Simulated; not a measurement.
**Single-point calculation, with input and output: TaNH₃O₂F**

System: TaNH₃O₂F, SMILES [NH]=[Ta]([OH])([OH])[F].
Method: RKS wB97/def2-TZVPD.

The geometry comes from this level: PBE0-D4/def2-TZVP.

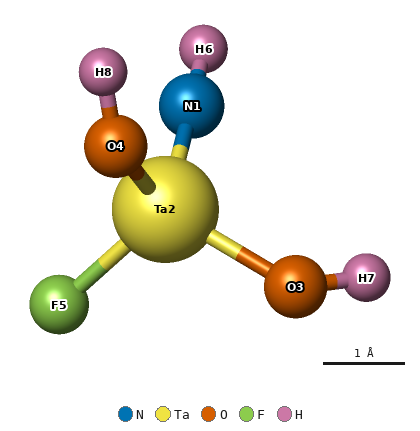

*The input geometry (ball-and-stick view, seen at a tilt; atoms are numbered from 1 in the order of the input). Sticks mark near contacts.*

Bond lengths as drawn: F–Ta 1.89 Å, H–N 1.01 Å, H–O 0.96 Å, N–Ta 1.76 Å and O–Ta 1.90 Å.

The input:
```yaml
crystal:
  periodic: [true, true, true]
  atoms:
    - {symbol: N, position_ang: [-1.081299, 0.596396, 0.830419]}
    - {symbol: Ta, position_ang: [0.171971, 0.217461, -0.351716]}
    - {symbol: O, position_ang: [1.820453, -0.072015, 0.556176]}
    - {symbol: O, position_ang: [-0.306994, -1.373523, -1.281818]}
    - {symbol: F, position_ang: [0.351819, 1.649500, -1.573909]}
    - {symbol: H, position_ang: [-1.803043, 0.862867, 1.477130]}
    - {symbol: H, position_ang: [2.026576, -0.016781, 1.488838]}
    - {symbol: H, position_ang: [-1.087383, -1.921104, -1.200818]}
basis:
  gaussian: {orbitals: def2-TZVPD}
hamiltonian: {xc: {name: wB97}, pseudopotentials: {relativity: none}}
scf: {lower_state_search: light}
```

Hardware: 4 threads of Arm Neoverse V1, 23 GiB of memory available, shared host.

Launched with:
```bash
dft run in.yaml --threads 4 --pin off --events-out ev --progress --plain --max-ram 10444MiB
```

Output:
```
Error: YAML parse error: error: line 2 column 3: crystal: missing field `lattice` (a structure is typed as `lattice` and `atoms`, a molecule's as `atoms` in Å alone, or read from a run's directory, `checkpoint`)
 --> <input>:2:3
  |
1 | crystal:
2 |   periodic: [true, true, true]
  |   ^ crystal: missing field `lattice` (a structure is typed as `lattice` and `atoms`, a molecule's as `atoms` in Å alone, or read from a run's directory, `checkpoint`)
3 |   atoms:
4 |     - {symbol: N, position_ang: [-1.081299, 0.596396, 0.830419]}
  |
```

Outcome:

```csv
quantity,value
outcome,refused by the program
```

What went wrong:

A setting was made wrong on purpose: periodic. The program refused the input: “YAML parse error: error: line 2 column 3: crystal: missing field `lattice` (a structure is typed as `lattice` and `atoms`, a molecule's as `atoms` in Å alone, or read from a run's directory, `checkpoint`) --> <input>:2:3 | 1 | crystal: 2 | periodic: [true, true, true] | ^ crystal: missing field `lattice` (a structure …”

Timing: the run behind this (8 atoms in its input) lasted 0.05 s of wall time on 4 threads of Arm Neoverse V1. The machine was shared, so the time is rough. The program was a development build.
